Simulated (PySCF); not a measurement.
## C2H2N2Sn: energy and gradient calculation

System: C2H2N2Sn, SMILES N#[C][SnH2][C]#N.
Method: HF/3-21G, RHF (PySCF 2.14.0).

The geometry comes from this level: PBE0-D4/def2-TZVP.

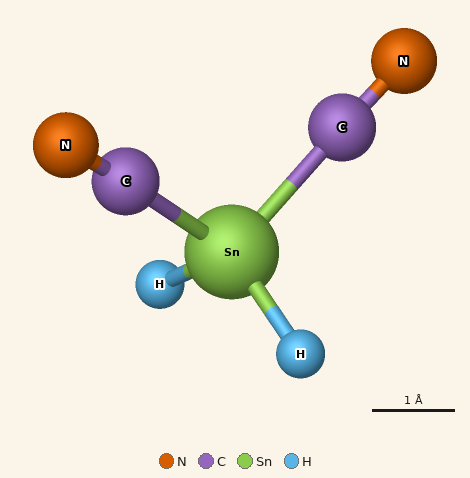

*The input geometry (ball-and-stick view, seen at a tilt). Sticks mark near contacts.*

Bond lengths as drawn: C–N 1.15 Å, C–Sn 2.10 Å and H–Sn 1.69 Å.

The input (job.py):
```python
# N#[C][SnH2][C]#N
from pyscf import gto, scf

mol = gto.Mole()
mol.atom = [
    ('N', (1.155100, 2.513500, -0.842700)),
    ('C', (0.595900, 1.521500, -0.671100)),
    ('Sn', (-0.453200, -0.278100, -0.416200)),
    ('C', (0.257200, -1.054400, 1.399500)),
    ('N', (0.623600, -1.509700, 2.391800)),
    ('H', (-2.095200, 0.073600, -0.246800)),
    ('H', (-0.022200, -1.334400, -1.660100)),
]
mol.charge = 0
mol.max_memory = 1860
mol.basis = '3-21g'
mol.verbose = 4
mol.build()

myscf = scf.RHF(mol)
myscf.conv_tol = 1e-10
myscf.kernel()
if not myscf.converged:
    myscf = myscf.newton().run(myscf.mo_coeff, myscf.mo_occ)

e_tot = myscf.e_tot
print(f'total energy: {e_tot:.8f} hartree')
grad = myscf.nuc_grad_method().kernel()
dip = myscf.dip_moment()
pop, q = myscf.mulliken_pop()
```

Command:
```bash
OMP_NUM_THREADS=1 python job.py
```

Output:
```
PySCF version 2.14.0

[INPUT] num. atoms = 7
[INPUT] num. electrons = 78
[INPUT] charge = 0
[INPUT] spin (= nelec alpha-beta = 2S) = 0
[INPUT] symmetry False subgroup None
[INPUT] Mole.unit = angstrom
[INPUT] Symbol           X                Y                Z      unit          X                Y                Z       unit  Magmom
[INPUT]  1 N      1.155100000000   2.513500000000  -0.842700000000 AA    2.182822646485   4.749826614094  -1.592472205171 Bohr   0.0
[INPUT]  2 C      0.595900000000   1.521500000000  -0.671100000000 AA    1.126087797628   2.875218298526  -1.268195202196 Bohr   0.0
[INPUT]  3 Sn    -0.453200000000  -0.278100000000  -0.416200000000 AA   -0.856423879653  -0.525532835242  -0.786504013044 Bohr   0.0
[INPUT]  4 C      0.257200000000  -1.054400000000   1.399500000000 AA    0.486037559238  -1.992527225741   2.644671711329 Bohr   0.0
[INPUT]  5 N      0.623600000000  -1.509700000000   2.391800000000 AA    1.178433211279  -2.852919530256   4.519846944735 Bohr   0.0
[INPUT]  6 H     -2.095200000000   0.073600000000  -0.246800000000 AA   -3.959354176189   0.139083842768  -0.466384407543 Bohr   0.0
[INPUT]  7 H     -0.022200000000  -1.334400000000  -1.660100000000 AA   -0.041951919965  -2.521650540620  -3.137134339390 Bohr   0.0

nuclear repulsion = 364.184478838487
number of shells = 37
number of NR pGTOs = 147
number of NR cGTOs = 71
basis = 3-21g
ecp = {}

******** <class 'pyscf.scf.hf.RHF'> ********
method = RHF
initial guess = minao
damping factor = 0
level_shift factor = 0
DIIS = <class 'pyscf.scf.diis.CDIIS'>
diis_start_cycle = 1
diis_space = 8
diis_damp = 0
SCF conv_tol = 1e-10
SCF conv_tol_grad = None
SCF max_cycles = 50
direct_scf = True
direct_scf_tol = 1e-13
Set gradient conv threshold to 1e-05
Initial guess from minao.
init E= -6168.28160946829
  HOMO = -0.380143443794065  LUMO = 0.0142279063904702  gap/eV = 10.73139
cycle= 1 E= -6180.92179490915  delta_E= -12.6  |g|= 0.539  |ddm|= 3.01
  HOMO = -0.479414846629418  LUMO = 0.0415413330410925  gap/eV = 14.17594
cycle= 2 E= -6180.96439829982  delta_E= -0.0426  |g|= 0.538  |ddm|= 0.93
  HOMO = -0.479391359257886  LUMO = 0.0758199405724191  gap/eV = 15.10807
cycle= 3 E= -6181.02332485131  delta_E= -0.0589  |g|= 0.0585  |ddm|= 0.356
  HOMO = -0.472458936948722  LUMO = 0.0859824859559861  gap/eV = 15.19597
cycle= 4 E= -6181.02538349665  delta_E= -0.00206  |g|= 0.016  |ddm|= 0.142
  HOMO = -0.474451995747579  LUMO = 0.0850933792378896  gap/eV = 15.22601
cycle= 5 E= -6181.02549934884  delta_E= -0.000116  |g|= 0.00481  |ddm|= 0.0343
  HOMO = -0.474032078896875  LUMO = 0.0850397136702901  gap/eV = 15.21312
cycle= 6 E= -6181.02550806968  delta_E= -8.72e-06  |g|= 0.00123  |ddm|= 0.0116
  HOMO = -0.47401394447307  LUMO = 0.0851601709271295  gap/eV = 15.21590
cycle= 7 E= -6181.02550849264  delta_E= -4.23e-07  |g|= 9.18e-05  |ddm|= 0.00271
  HOMO = -0.474014217590008  LUMO = 0.0851523511955765  gap/eV = 15.21570
cycle= 8 E= -6181.02550849655  delta_E= -3.91e-09  |g|= 1.64e-05  |ddm|= 0.000276
  HOMO = -0.474013361703463  LUMO = 0.0851539426284562  gap/eV = 15.21572
cycle= 9 E= -6181.02550849665  delta_E= -1.04e-10  |g|= 1.51e-06  |ddm|= 4.79e-05
  HOMO = -0.474013494457068  LUMO = 0.0851537354097314  gap/eV = 15.21572
cycle= 10 E= -6181.02550849662  delta_E= 3.09e-11  |g|= 6.63e-07  |ddm|= 4.94e-06
  HOMO = -0.474013465720943  LUMO = 0.0851537686020758  gap/eV = 15.21572
```

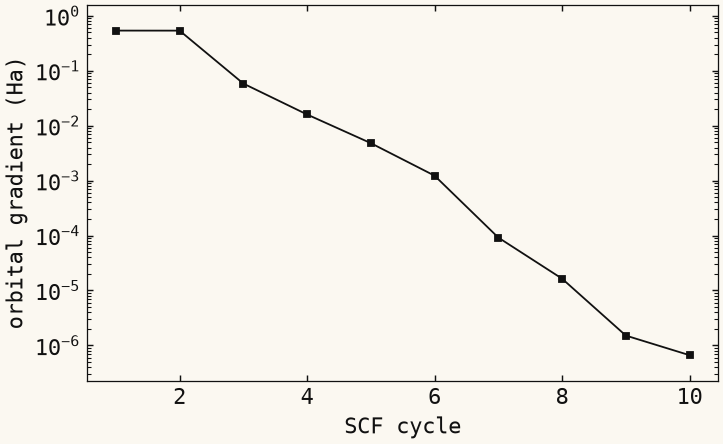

*Convergence of the self-consistent field: orbital gradient against the SCF cycle.*

The residual falls at every step.

```
Extra cycle  E= -6181.0255084967  delta_E= -7.82e-11  |g|= 5.67e-07  |ddm|= 1.03e-06
converged SCF energy = -6181.0255084967
total energy: -6181.02550850 hartree

******** <class 'pyscf.grad.rhf.Gradients'> for <class 'pyscf.scf.hf.RHF'> ********
unit = Eh/Bohr
--------------- RHF gradients ---------------
         x                y                z
0 N     0.0103522473     0.0192083828    -0.0041194016
1 C    -0.0123882964    -0.0240682931     0.0060267867
2 Sn    -0.0055923993    -0.0032651309    -0.0049350328
3 C    -0.0073823461     0.0126758598    -0.0235380124
4 N     0.0064411373    -0.0095169177     0.0189892686
5 H     0.0098976451    -0.0013250393    -0.0000311379
6 H    -0.0013279879     0.0062911384     0.0076075294
----------------------------------------------
Dipole moment(X, Y, Z, Debye): -3.12960, -1.81809, -2.77541
 ** Mulliken pop  **
pop of  0 N 1s            1.99142
pop of  0 N 2s            0.42962
pop of  0 N 3s            1.50912
pop of  0 N 2px           0.51765
pop of  0 N 2py           0.68101
pop of  0 N 2pz           0.44643
pop of  0 N 3px           0.59630
pop of  0 N 3py           0.65987
pop of  0 N 3pz           0.56929
pop of  1 C 1s            1.98786
pop of  1 C 2s            0.40888
pop of  1 C 3s            0.81883
pop of  1 C 2px           0.49173
pop of  1 C 2py           0.62575
pop of  1 C 2pz           0.43574
pop of  1 C 3px           0.49140
pop of  1 C 3py           0.36322
pop of  1 C 3pz           0.54809
pop of  2 Sn 1s           1.99988
pop of  2 Sn 2s           1.99985
pop of  2 Sn 3s           1.99599
pop of  2 Sn 4s           1.99782
pop of  2 Sn 5s           0.72900
pop of  2 Sn 6s           0.21333
pop of  2 Sn 2px          1.99946
pop of  2 Sn 2py          1.99942
pop of  2 Sn 2pz          1.99943
pop of  2 Sn 3px          1.99873
pop of  2 Sn 3py          1.99863
pop of  2 Sn 3pz          1.99865
pop of  2 Sn 4px          1.98356
pop of  2 Sn 4py          1.98201
pop of  2 Sn 4pz          1.98236
pop of  2 Sn 5px          0.51964
pop of  2 Sn 5py          0.41874
pop of  2 Sn 5pz          0.44157
pop of  2 Sn 6px          0.09762
pop of  2 Sn 6py          0.06115
pop of  2 Sn 6pz          0.06824
pop of  2 Sn 3dxy         1.99868
pop of  2 Sn 3dyz         1.99899
pop of  2 Sn 3dz^2        1.99865
pop of  2 Sn 3dxz         1.99920
pop of  2 Sn 3dx2-y2      1.99923
pop of  2 Sn 4dxy         1.99641
pop of  2 Sn 4dyz         1.99579
pop of  2 Sn 4dz^2        1.99622
pop of  2 Sn 4dxz         1.99704
pop of  2 Sn 4dx2-y2      1.99596
pop of  3 C 1s            1.98786
pop of  3 C 2s            0.40889
pop of  3 C 3s            0.81886
pop of  3 C 2px           0.45626
pop of  3 C 2py           0.47104
pop of  3 C 2pz           0.62593
pop of  3 C 3px           0.52600
pop of  3 C 3py           0.51345
pop of  3 C 3pz           0.36323
pop of  4 N 1s            1.99142
pop of  4 N 2s            0.42962
pop of  4 N 3s            1.50911
pop of  4 N 2px           0.47381
pop of  4 N 2py           0.48977
pop of  4 N 2pz           0.68151
pop of  4 N 3px           0.57950
pop of  4 N 3py           0.58684
pop of  4 N 3pz           0.65911
pop of  5 H 1s            0.39270
pop of  5 H 2s            0.80447
pop of  6 H 1s            0.39268
pop of  6 H 2s            0.80448
 ** Mulliken atomic charges  **
charge of    0N =     -0.40070
charge of    1C =     -0.17151
charge of    2Sn =      1.53875
charge of    3C =     -0.17152
charge of    4N =     -0.40069
charge of    5H =     -0.19718
charge of    6H =     -0.19716
```

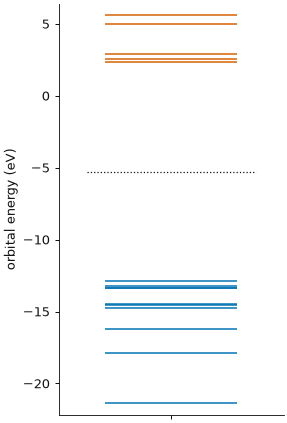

*Orbital energies near the frontier; the dotted line parts filled from empty levels, and levels within 0.02 eV of each other stand side by side.*

Highest filled −12.90 eV, lowest empty 2.32 eV, 15.22 eV apart.

Key numbers:

| quantity | value |
| --- | --- |
| outcome | converged |
| total energy | −6181.025508 hartree |
| basis functions | 71 |
| largest force | 1.426 eV/Å |
| HOMO | −12.90 eV |
| LUMO | 2.32 eV |
| dipole moment | 4.56 D |
| hardware | 1 thread of Intel Xeon @ 2.70GHz, 189 GiB of memory available, shared host |
| wall time | 4.8 s |
| peak memory | 0.14 GiB |

The record of the run, not the program, notes: no relativistic term for heavy atoms.
